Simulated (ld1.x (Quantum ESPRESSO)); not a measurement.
**Pseudopotential generation for Nb**

- system: niobium (Nb, Z = 41), core [Ar] 3d10, reference valence 4s2 4p6 4d4 5s1 5p0, valence charge 13.
- method: ultrasoft potential, LDA (PZ), fully relativistic, made with ld1.x (Quantum ESPRESSO) 7.5

Input:
```
 &input
   title='Nb', zed=41., rel=2, dft='PZ', iswitch=3,
   config='[Kr] 4d4 5s1 5p0', rel_dist='average',
   nld=5, rlderiv=2.55, eminld=-6.0, emaxld=5.0, deld=0.02
 /
 &inputp
   pseudotype=3, tm=.true., lloc=-2, rcloc=1.65,
   nlcc=.true., new_core_ps=.true., rcore=1.20,
   which_augfun='PSQ', rmatch_augfun_nc=.true.,
   file_pseudopw='Nb.UPF', file_wfcaegen='ae.wfc', file_wfcncgen='nc.wfc', file_beta='beta', file_chi='chi', file_wfcusgen='us.wfc'
 /
6
4S  1  0   2.00   0.00  1.55  1.85  0.0
5S  2  0   1.00   0.00  1.55  1.85  0.0
4P  2  1   6.00   0.00  1.95  2.35  0.0
5P  3  1   0.00   0.00  1.95  2.35  0.0
4D  3  2   4.00   0.00  1.50  1.75  0.0
4D  3  2   0.00   0.25  1.50  1.75  0.0
 &test
   configts(1)='4s2 4p6 4d4 5s1 5p0'
 /
```

Input of the test run:
```
 &input
   title='Nb', zed=41., rel=2, dft='PZ', iswitch=2,
   config='[Kr] 4d4 5s1 5p0', rel_dist='average'
 /
 &test
   file_pseudo='Nb.UPF', nconf=8,
   configts(1)='4s2 4p6 4d4 5s1 5p0',
   configts(2)='4s2 4p6 4d4 5s0 5p0',
   configts(3)='4s2 4p6 4d3 5s0 5p0',
   configts(4)='4s2 4p6 4d2 5s0 5p0',
   configts(5)='4s2 4p6 4d3 5s1 5p1',
   configts(6)='4s2 4p5 4d4 5s1 5p0',
   configts(7)='4s2 4p6 4d1 5s0 5p0',
   configts(8)='4s2 4p6 4d4.5 5s0.5 5p0'
 /
```

Hardware: 1 CPU thread, shared host.

Launched with:
```bash
ld1.x < Nb.in > Nb.out
```

Output:
```
     Program LD1 v.7.5
     --------------------------- All-electron run ----------------------------

     Nb
     dirac relativistic calculation

     atomic number is 41.00
     dft =PZ   lsd =0 sic =0 latt =0  beta=0.20 tr2=1.0E-14
     Exchange-correlation= PZ
                           (   1   1   0   0   0   0   0)
     mesh =1227 r(mesh) = 100.62774 a.u. xmin = -7.00 dx = 0.01250
     1 Ry =  13.60569312 eV, c = 137.03599908

     n l j   nl                  e(Ry)          e(Ha)          e(eV)
     Spin orbit split results
     1 0 0.5 1S 1( 2.00)     -1379.8048      -689.9024    -18773.2009
     2 0 0.5 2S 1( 2.00)      -193.0124       -96.5062     -2626.0673
     2 1 0.5 2P 1( 2.00)      -177.2598       -88.6299     -2411.7424
     2 1 1.5 2P 1( 4.00)      -170.2322       -85.1161     -2316.1276
     3 0 0.5 3S 1( 2.00)       -32.1631       -16.0815      -437.6007
     3 1 0.5 3P 1( 2.00)       -26.2286       -13.1143      -356.8581
     3 1 1.5 3P 1( 4.00)       -25.0889       -12.5444      -341.3513
     4 0 0.5 4S 1( 2.00)        -4.2948        -2.1474       -58.4338
     4 1 0.5 4P 1( 2.00)        -2.6499        -1.3250       -36.0543
     4 1 1.5 4P 1( 4.00)        -2.4930        -1.2465       -33.9187
     3 2 1.5 3D 1( 4.00)       -14.5671        -7.2836      -198.1958
     3 2 2.5 3D 1( 6.00)       -14.3547        -7.1774      -195.3062
     4 2 1.5 4D 1( 1.60)        -0.2430        -0.1215        -3.3057
     4 2 2.5 4D 1( 2.40)        -0.2315        -0.1158        -3.1500
     5 0 0.5 5S 1( 1.00)        -0.3088        -0.1544        -4.2018
     5 1 0.5 5P 1( 0.00)        -0.0949        -0.0474        -1.2910
     5 1 1.5 5P 1( 0.00)        -0.0878        -0.0439        -1.1941
     Averaged results
     1 0     1S 1( 2.00)     -1379.8048      -689.9024    -18773.2009
     2 0     2S 1( 2.00)      -193.0124       -96.5062     -2626.0673
     2 1     2P 1( 6.00)      -172.5748       -86.2874     -2347.9992
     3 0     3S 1( 2.00)       -32.1631       -16.0815      -437.6007
     3 1     3P 1( 6.00)       -25.4688       -12.7344      -346.5202
     4 0     4S 1( 2.00)        -4.2948        -2.1474       -58.4338
     4 1     4P 1( 6.00)        -2.5453        -1.2726       -34.6306
     3 2     3D 1(10.00)       -14.4397        -7.2198      -196.4620
     4 2     4D 1( 4.00)        -0.2361        -0.1180        -3.2123
     5 0     5S 1( 1.00)        -0.3088        -0.1544        -4.2018
     5 1     5P 1( 0.00)        -0.0901        -0.0451        -1.2264

     final scf error:  2.6E-15 reached in  34 iterations

     Etot =   -7632.085018 Ry,   -3816.042509 Ha, -103839.806644 eV

     Ekin =    7898.024989 Ry,    3949.012494 Ha,  107458.104275 eV
     Encl =  -18439.679117 Ry,   -9219.839559 Ha, -250884.615354 eV
     Eh   =    3139.059141 Ry,    1569.529571 Ha,   42709.075373 eV
     Exc  =    -229.490031 Ry,    -114.745016 Ha,   -3122.370938 eV

     normalization and overlap integrals

     s(1S/1S) =  1.000000  <r> =   0.0361  <r2> =    0.0018  r(max) =   0.0235
     s(2S/2S) =  1.000000  <r> =   0.1579  <r2> =    0.0295  r(max) =   0.1335
     s(2P/2P) =  1.000000  <r> =   0.1347  <r2> =    0.0223  r(max) =   0.1040
     s(2P/2P) =  1.000000  <r> =   0.1392  <r2> =    0.0236  r(max) =   0.1080
     s(3S/3S) =  1.000000  <r> =   0.4439  <r2> =    0.2260  r(max) =   0.3961
     s(3P/3P) =  1.000000  <r> =   0.4392  <r2> =    0.2249  r(max) =   0.3815
     s(3P/3P) =  1.000000  <r> =   0.4498  <r2> =    0.2357  r(max) =   0.3912
     s(4S/4S) =  1.000000  <r> =   1.1577  <r2> =    1.5225  r(max) =   1.0242
     s(4P/4P) =  1.000000  <r> =   1.2808  <r2> =    1.8873  r(max) =   1.1040
     s(4P/4P) =  1.000000  <r> =   1.3133  <r2> =    1.9852  r(max) =   1.1319
     s(3D/3D) =  1.000000  <r> =   0.4313  <r2> =    0.2245  r(max) =   0.3325
     s(3D/3D) =  1.000000  <r> =   0.4348  <r2> =    0.2280  r(max) =   0.3367
     s(4D/4D) =  1.000000  <r> =   2.1962  <r2> =    6.1402  r(max) =   1.4902
     s(4D/4D) =  1.000000  <r> =   2.2312  <r2> =    6.3501  r(max) =   1.5090
     s(5S/5S) =  1.000000  <r> =   3.6821  <r2> =   15.5715  r(max) =   3.0387
     s(5P/5P) =  1.000000  <r> =   5.1617  <r2> =   31.2427  r(max) =   4.1018
     s(5P/5P) =  1.000000  <r> =   5.3136  <r2> =   33.1107  r(max) =   4.2056

     ------------------------ End of All-electron run ------------------------

     --------------------- Generating US pseudopotential ---------------------

      Generating local potential from pseudized AE potential:
      Matching radius rcloc =   1.6500
      Enforcing V''(0)=0 (lloc=-2)

      Local pseudo, rcloc= 1.668 Estimated cut-off energy=    11.44 Ry

      Computing core charge for nlcc:

       r > 1.20 : true rho core
      Core charge pseudized with two Bessel functions
      Integrated core pseudo-charge :   2.36

     Fully relativistic calculation: |psi|^2

     Wfc 4S LC norm =  0.99973587 SC norm =  0.00026407 missing  0.00000006

     Wfc 5S LC norm =  0.99997198 SC norm =  0.00002577 missing  0.00000225

     Wfc 4P LC norm =  0.99978203 SC norm =  0.00021788 missing  0.00000009

     Wfc 4P LC norm =  0.99979126 SC norm =  0.00020839 missing  0.00000034

     Wfc 5P LC norm =  0.99998636 SC norm =  0.00001291 missing  0.00000073

     Wfc 5P LC norm =  0.99998713 SC norm =  0.00001013 missing  0.00000273

     Wfc 4D LC norm =  0.99991260 SC norm =  0.00008736 missing  0.00000005

     Wfc 4D LC norm =  0.99991485 SC norm =  0.00008079 missing  0.00000436
      Wfc-us  4S rcutus= 1.843  Estimated cut-off energy=    16.06 Ry
      Wfc-us  5S rcutus= 1.843  Estimated cut-off energy=    32.35 Ry
      Wfc-us  4P rcutus= 2.367  Estimated cut-off energy=    15.56 Ry
      Wfc-us  4P rcutus= 2.367  Estimated cut-off energy=    15.49 Ry
      Wfc-us  5P rcutus= 2.367  Estimated cut-off energy=    29.29 Ry
      Wfc-us  5P rcutus= 2.367  Estimated cut-off energy=    29.13 Ry
      Wfc-us  4D rcutus= 1.753  Estimated cut-off energy=    36.57 Ry
      Wfc-us  4D rcutus= 1.753  Estimated cut-off energy=    36.53 Ry
      Wfc-us  4D rcutus= 1.753  Estimated cut-off energy=    37.84 Ry
      Wfc-us  4D rcutus= 1.753  Estimated cut-off energy=    37.75 Ry

     Q pseudized with Bessel functions
     Expected ecutrho=     177.7759 due to l1=  2   l2=  2

     ------------------- End of pseudopotential generation -------------------

     --------------------------- All-electron run ----------------------------

     Nb
     dirac relativistic calculation

     atomic number is 41.00
     dft =PZ   lsd =0 sic =0 latt =0  beta=0.20 tr2=1.0E-14
     Exchange-correlation= PZ
                           (   1   1   0   0   0   0   0)
     mesh =1227 r(mesh) = 100.62774 a.u. xmin = -7.00 dx = 0.01250
     1 Ry =  13.60569312 eV, c = 137.03599908

     n l j   nl                  e(Ry)          e(Ha)          e(eV)
     Spin orbit split results
     1 0 0.5 1S 1( 2.00)     -1379.8048      -689.9024    -18773.2009
     2 0 0.5 2S 1( 2.00)      -193.0124       -96.5062     -2626.0673
     2 1 0.5 2P 1( 2.00)      -177.2598       -88.6299     -2411.7424
     2 1 1.5 2P 1( 4.00)      -170.2322       -85.1161     -2316.1276
     3 0 0.5 3S 1( 2.00)       -32.1631       -16.0815      -437.6007
     3 1 0.5 3P 1( 2.00)       -26.2286       -13.1143      -356.8581
     3 1 1.5 3P 1( 4.00)       -25.0889       -12.5444      -341.3513
     4 0 0.5 4S 1( 2.00)        -4.2948        -2.1474       -58.4338
     4 1 0.5 4P 1( 2.00)        -2.6499        -1.3250       -36.0543
     4 1 1.5 4P 1( 4.00)        -2.4930        -1.2465       -33.9187
     3 2 1.5 3D 1( 4.00)       -14.5671        -7.2836      -198.1958
     3 2 2.5 3D 1( 6.00)       -14.3547        -7.1774      -195.3062
     4 2 1.5 4D 1( 1.60)        -0.2430        -0.1215        -3.3057
     4 2 2.5 4D 1( 2.40)        -0.2315        -0.1158        -3.1500
     5 0 0.5 5S 1( 1.00)        -0.3088        -0.1544        -4.2018
     5 1 0.5 5P 1( 0.00)        -0.0949        -0.0474        -1.2910
     5 1 1.5 5P 1( 0.00)        -0.0878        -0.0439        -1.1941
     Averaged results
     1 0     1S 1( 2.00)     -1379.8048      -689.9024    -18773.2009
     2 0     2S 1( 2.00)      -193.0124       -96.5062     -2626.0673
     2 1     2P 1( 6.00)      -172.5748       -86.2874     -2347.9992
     3 0     3S 1( 2.00)       -32.1631       -16.0815      -437.6007
     3 1     3P 1( 6.00)       -25.4688       -12.7344      -346.5202
     4 0     4S 1( 2.00)        -4.2948        -2.1474       -58.4338
     4 1     4P 1( 6.00)        -2.5453        -1.2726       -34.6306
     3 2     3D 1(10.00)       -14.4397        -7.2198      -196.4620
     4 2     4D 1( 4.00)        -0.2361        -0.1180        -3.2123
     5 0     5S 1( 1.00)        -0.3088        -0.1544        -4.2018
     5 1     5P 1( 0.00)        -0.0901        -0.0451        -1.2264

     final scf error:  2.6E-15 reached in  34 iterations

     Etot =   -7632.085018 Ry,   -3816.042509 Ha, -103839.806644 eV

     Ekin =    7898.024989 Ry,    3949.012494 Ha,  107458.104275 eV
     Encl =  -18439.679117 Ry,   -9219.839559 Ha, -250884.615354 eV
     Eh   =    3139.059141 Ry,    1569.529571 Ha,   42709.075373 eV
     Exc  =    -229.490031 Ry,    -114.745016 Ha,   -3122.370938 eV

     normalization and overlap integrals

     s(1S/1S) =  1.000000  <r> =   0.0361  <r2> =    0.0018  r(max) =   0.0235
     s(2S/2S) =  1.000000  <r> =   0.1579  <r2> =    0.0295  r(max) =   0.1335
     s(2P/2P) =  1.000000  <r> =   0.1347  <r2> =    0.0223  r(max) =   0.1040
     s(2P/2P) =  1.000000  <r> =   0.1392  <r2> =    0.0236  r(max) =   0.1080
     s(3S/3S) =  1.000000  <r> =   0.4439  <r2> =    0.2260  r(max) =   0.3961
     s(3P/3P) =  1.000000  <r> =   0.4392  <r2> =    0.2249  r(max) =   0.3815
     s(3P/3P) =  1.000000  <r> =   0.4498  <r2> =    0.2357  r(max) =   0.3912
     s(4S/4S) =  1.000000  <r> =   1.1577  <r2> =    1.5225  r(max) =   1.0242
     s(4P/4P) =  1.000000  <r> =   1.2808  <r2> =    1.8873  r(max) =   1.1040
     s(4P/4P) =  1.000000  <r> =   1.3133  <r2> =    1.9852  r(max) =   1.1319
     s(3D/3D) =  1.000000  <r> =   0.4313  <r2> =    0.2245  r(max) =   0.3325
     s(3D/3D) =  1.000000  <r> =   0.4348  <r2> =    0.2280  r(max) =   0.3367
     s(4D/4D) =  1.000000  <r> =   2.1962  <r2> =    6.1402  r(max) =   1.4902
     s(4D/4D) =  1.000000  <r> =   2.2312  <r2> =    6.3501  r(max) =   1.5090
     s(5S/5S) =  1.000000  <r> =   3.6821  <r2> =   15.5715  r(max) =   3.0387
     s(5P/5P) =  1.000000  <r> =   5.1617  <r2> =   31.2427  r(max) =   4.1018
     s(5P/5P) =  1.000000  <r> =   5.3136  <r2> =   33.1107  r(max) =   4.2056

     ------------------------ End of All-electron run ------------------------

     Computing logarithmic derivative in   2.53501
     Computing logarithmic derivative in   2.53501
     Computing the partial wave expansion
     R is outside the sphere for l=    0 j= 0.50
     R is outside the sphere for l=    0 j= 0.50
     R is outside the sphere for l=    1 j= 0.50
     R is outside the sphere for l=    1 j= 0.50
     R is outside the sphere for l=    1 j= 1.50
     R is outside the sphere for l=    1 j= 1.50
     R is outside the sphere for l=    2 j= 1.50
     R is outside the sphere for l=    2 j= 1.50
     R is outside the sphere for l=    2 j= 2.50
     R is outside the sphere for l=    2 j= 2.50

     ---------------------- Testing the pseudopotential ----------------------

     Nb
     dirac relativistic calculation

     atomic number is 41.00   valence charge is 13.00
     dft =PZ   lsd =0 sic =0 latt =0  beta=0.20 tr2=1.0E-14
     mesh =1227 r(mesh) = 100.62774 xmin = -7.00 dx = 0.01250

     n l  j  nl             e AE (Ry)       e PS (Ry)    De AE-PS (Ry)
     1 0 0.5 4S   1( 2.00)       -4.29480       -4.29480       -0.00000
     2 1 0.5 4P   1( 2.00)       -2.64994       -2.64994       -0.00000
     2 1 1.5 4P   1( 4.00)       -2.49298       -2.49298       -0.00000
     3 2 1.5 4D   1( 1.60)       -0.24297       -0.24296       -0.00001
     3 2 2.5 4D   1( 2.40)       -0.23152       -0.23153        0.00000
     2 0 0.5 5S   1( 1.00)       -0.30882       -0.30882       -0.00000
     3 1 0.5 5P   1( 0.00)       -0.09489       -0.09489       -0.00000
     3 1 1.5 5P   1( 0.00)       -0.08777       -0.08777       -0.00000

     eps = 3.0E-15  iter = 12

     Etot =   -7632.085018 Ry,   -3816.042509 Ha, -103839.806644 eV
     Etotps =  -118.510200 Ry,     -59.255100 Ha,   -1612.413412 eV

     Ekin =      28.771704 Ry,      14.385852 Ha,     391.458972 eV
     Encl =    -223.811663 Ry,    -111.905832 Ha,   -3045.112807 eV
     Ehrt =      93.410418 Ry,      46.705209 Ha,    1270.913480 eV
     Ecxc =     -18.181909 Ry,      -9.090954 Ha,    -247.377470 eV
     (Ecc =      -3.379731 Ry,      -1.689865 Ha,     -45.983579 eV)
     Epseu=       1.301250 Ry,       0.650625 Ha,      17.704413 eV

     ---------------------- End of pseudopotential test ----------------------
```

Output of the test run (extracts):
```
     ---------------------- Testing the pseudopotential ----------------------

     Nb
     dirac relativistic calculation

     atomic number is 41.00   valence charge is 13.00
     dft =PZ   lsd =0 sic =0 latt =0  beta=0.20 tr2=1.0E-14
     mesh =1227 r(mesh) = 100.62774 xmin = -7.00 dx = 0.01250

     n l  j  nl             e AE (Ry)       e PS (Ry)    De AE-PS (Ry)
     1 0 0.5 4S   1( 2.00)       -4.29480       -4.29480       -0.00000
     2 1 0.5 4P   1( 2.00)       -2.64994       -2.64994       -0.00000
     2 1 1.5 4P   1( 4.00)       -2.49298       -2.49298       -0.00000
     3 2 1.5 4D   1( 1.60)       -0.24297       -0.24296       -0.00001
     3 2 2.5 4D   1( 2.40)       -0.23152       -0.23153        0.00000
     2 0 0.5 5S   1( 1.00)       -0.30882       -0.30882       -0.00000
     3 1 0.5 5P   1( 0.00)       -0.09489       -0.09489       -0.00000
     3 1 1.5 5P   1( 0.00)       -0.08777       -0.08777       -0.00000

     eps = 9.0E-16  iter = 12

     Etot =   -7632.085018 Ry,   -3816.042509 Ha, -103839.806644 eV
     Etotps =  -118.510200 Ry,     -59.255100 Ha,   -1612.413412 eV

     Ekin =      28.771704 Ry,      14.385852 Ha,     391.458973 eV
     Encl =    -223.811663 Ry,    -111.905832 Ha,   -3045.112808 eV
     Ehrt =      93.410418 Ry,      46.705209 Ha,    1270.913480 eV
     Ecxc =     -18.181909 Ry,      -9.090954 Ha,    -247.377470 eV
     (Ecc =      -3.379731 Ry,      -1.689865 Ha,     -45.983579 eV)
     Epseu=       1.301250 Ry,       0.650625 Ha,      17.704413 eV

     ---------------------- End of pseudopotential test ----------------------
```

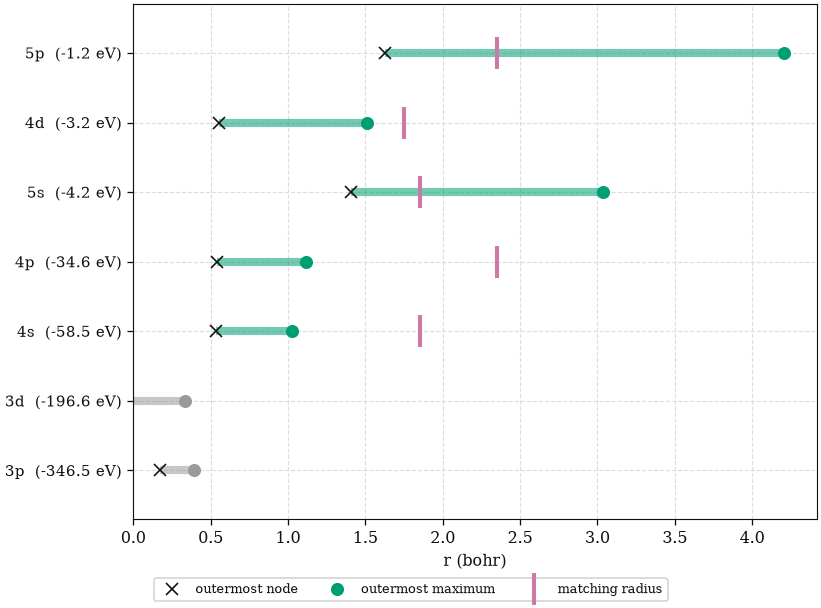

**Figure 1.** Outer shells of the all-electron reference atom: each bar runs from the outermost node (or the nucleus) to the outermost maximum of u(r); the tick is the radius chosen for the pseudo-wave. Shells without a tick have no pseudo-wave of their own. Levels, nodes and maxima are from ld1.x, scalar-relativistic.

- Radii against the shells: 4s: 1.85 bohr, outside the maximum; 4p: 2.35 bohr, outside the maximum; 5s: 1.85 bohr, between node and maximum; 4d: 1.75 bohr, outside the maximum; 5p: 2.35 bohr, between node and maximum. The s and p3/2 channels couldn't be tested for ghost states or cutoffs, since the overlap operator isn't positive definite there.

Key numbers:

- outcome: generated, but the overlap operator is not positive, so unusable
- configuration tests: test run stopped at test 1 of 7 (negative rho)
- lowest eigenvalue of the overlap operator S in a Bessel basis (separate test): -0.52 (s channel); it is negative, so in a basis up to 400 Ry S is not positive definite
- density cutoff estimated by the generator: 178 Ry
- range over which the phases arctan(r u′/u) at the test radius agree within 0.05 rad (a looser test near the poles than one of phase shifts): s: up to about 0.7 Ry; p1/2: between about -2.8 and 0.5 Ry; p3/2: between about -2.6 and 0.5 Ry; d3/2: over the whole range computed; d5/2: over the whole range computed
- wall time: 1.3 s

Notes:

The s and p3/2 channels couldn't be tested for ghost states or cutoffs, since the overlap operator isn't positive definite there.
